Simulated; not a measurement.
H$_{6}$N$_{2}$Si···CH$_{4}$

The calculation's input:

```
crystal:
  periodic: [false, false, false]
  atoms:
    - {symbol: Si, position_ang: [-0.353307, -0.258770, 1.401872]}
    - {symbol: N, position_ang: [0.493153, -1.394354, 0.442010]}
    - {symbol: H, position_ang: [-1.668552, -0.922015, 1.641133]}
    - {symbol: H, position_ang: [-0.617251, 1.077226, 0.792343]}
    - {symbol: N, position_ang: [0.597594, 0.111130, 2.775300]}
    - {symbol: H, position_ang: [-0.029602, 0.190379, -1.899067]}
    - {symbol: C, position_ang: [-0.259215, 0.851742, -2.734445]}
    - {symbol: H, position_ang: [1.420027, -1.215535, 0.093052]}
    - {symbol: H, position_ang: [0.001293, -2.076160, -0.109819]}
    - {symbol: H, position_ang: [0.533997, 1.015125, 3.212038]}
    - {symbol: H, position_ang: [0.892473, -0.602157, 3.421511]}
    - {symbol: H, position_ang: [0.003553, 0.365429, -3.673999]}
    - {symbol: H, position_ang: [-1.324305, 1.082550, -2.730262]}
    - {symbol: H, position_ang: [0.310042, 1.775409, -2.631568]}
basis:
  gaussian: {orbitals: def2-TZVPP}
hamiltonian: {xc: pbe0, dispersion: d4}
output: {orbitals: {seedname: orbitals}}
```

Command:

```sh
dft run in.yaml --threads 8 --pin off --events-out ev --progress --plain --max-ram 19148MiB
```

The reactant side of a reaction path; geometry: PBE0-D4/def2-TZVP.

Theory: RKS PBE0-D4/def2-TZVPP.

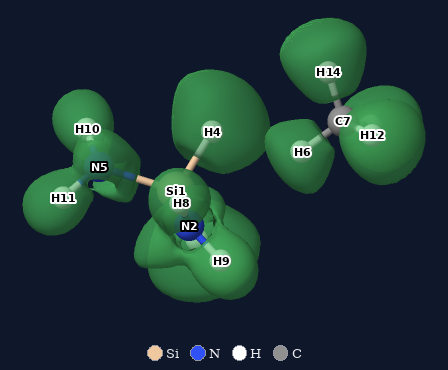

Figure 1. Isosurface of the ELF at 0.8 (green), seen at a tilt. Only the valence region is drawn (cores and ρ < 0.01 e/Å³ removed).

Identify the bonds, lone pairs and shells in this picture.

The surface consists of six regions around hydrogen nuclei and two joined regions spread over several atoms (H, N), in which their bonds and any lone pairs are merged. Along the contacts the grid gives the following. Si1···H6 (3.35 Å): the ELF dips to about 0 between them; a non-bonded, intermolecular contact. Si–N (1.71 Å): the ELF peaks at about 0.90 between the atoms; a polar covalent bond.

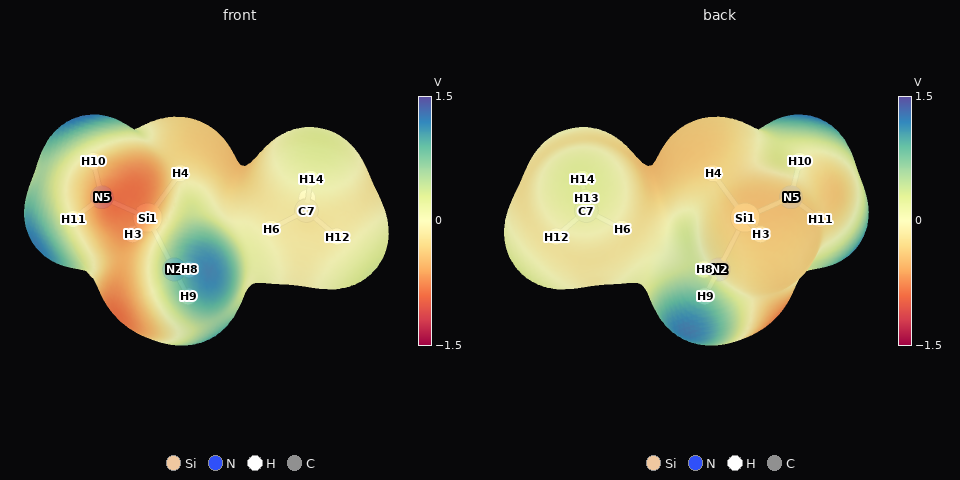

Figure 2. The electrostatic potential painted on the density surface at 0.001 e/bohr³, seen from the front and from behind; the colour scale runs from red (negative) to blue (positive).

Which sites attract a positive test charge, and which a negative one?

A positive charge is drawn to the negative regions and a negative charge to the positive ones. The most negative region (about −0.9 V, or −21 kcal/mol for a unit charge) lies over N2 and N5, the most positive (about +1.3 V, or +30 kcal/mol for a unit charge) over H8, H9, H10 and H11.

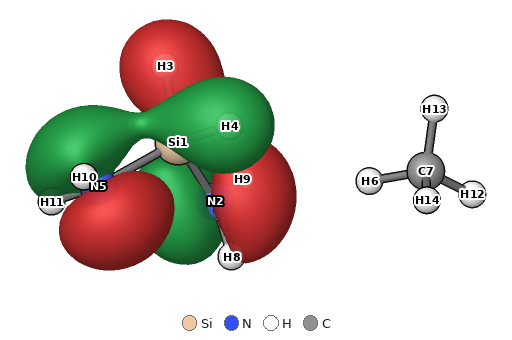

Figure 3. The HOMO at ±0.1 Å⁻³ᐟ² (green and red are the two phases), seen from one side.

What is the character of this orbital?

It lies mainly on N5 (about 30 %), N2 (about 30 %), Si1 (about 15 %), H3 (about 10 %) and H4 (about 10 %). Its energy is −7.20 eV.

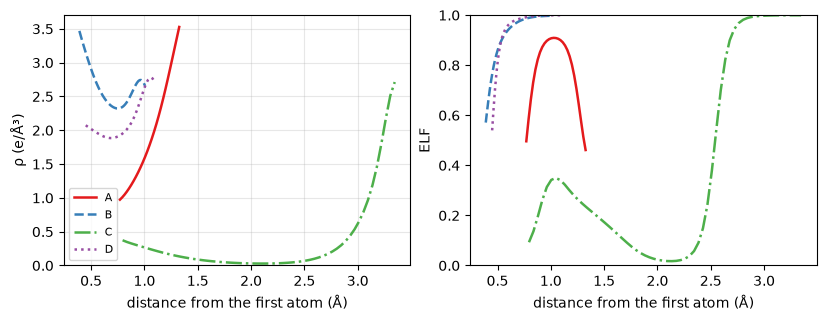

Figure 4. Total electron density and electron localisation function along straight lines between neighbouring atoms. The curves leave out the atomic cores.

Which curve belongs to which contact (C–H, N–H, Si–H and Si–N)? The first atom named is at distance zero.

Curve A: Si–N (1.71 Å): ρ at the midpoint is about 1.1 e/Å³; the ELF peaks at about 0.90 between the atoms: a shared but strongly polarised pair. Curve B: N–H (1.01 Å): ρ is about 2.9 e/Å³ halfway; the ELF climbs to about 1 towards the hydrogen, as it does in any bond to H (a covalent bond by its length). Curve C: Si1···H6 (3.35 Å): the density falls to about 0.03 e/Å³ on the way; the ELF dips to about 0 between them; a non-bonded, intermolecular contact. Curve D: C–H (1.09 Å): ρ is about 2 e/Å³ halfway; the ELF climbs to about 1 towards the hydrogen: a covalent bond by its length.

Time and hardware: the PBE0-D4/def2-TZVPP run behind this (14 atoms in its input) took 1.6 s of wall time on 8 threads of Arm Neoverse V1. The host was shared, and the program was a development build.
